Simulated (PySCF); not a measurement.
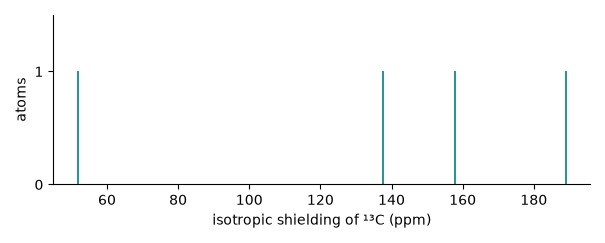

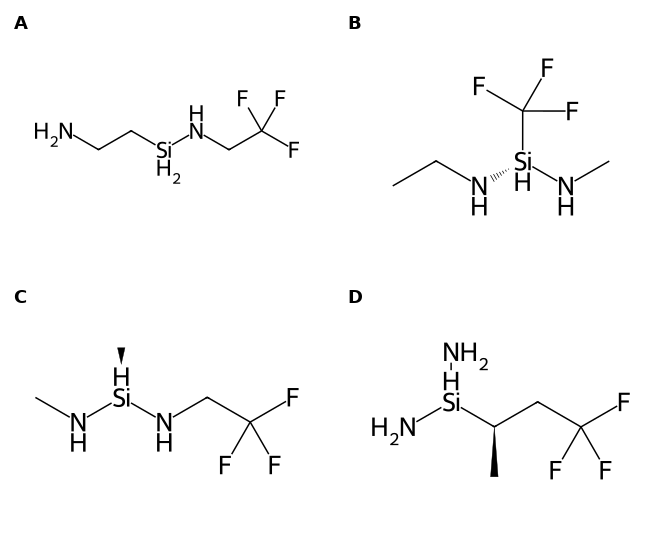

The sticks are computed shieldings of one of the molecules, for one fixed geometry (GFN2-xTB) with near-equal lines merged to their mean. Low shielding means a high chemical shift. Method: GIAO PBE0/pcSseg-1 NMR shielding, non-relativistic, gas phase (PySCF 2.14.0).

Question: Which molecule gives this pattern?

Answer: C, `CN[Si@@H](C)NCC(F)(F)F`. Its 4 C atoms give lines at 51.7, 137.5, 157.8, 189.0 ppm.

The geometry is semi-empirical. Around Si such bond lengths and angles can be off by a tenth of an ångström or more and by several degrees, and values that hang on the shape move with them.

Time and hardware: 4 timed runs behind this (PBE0/pcSseg-1 NMR shielding; inputs of 21 atoms) took 47 to 58 s of wall time each, on one thread of Arm Neoverse V2. The hosts were shared, so the times are rough.
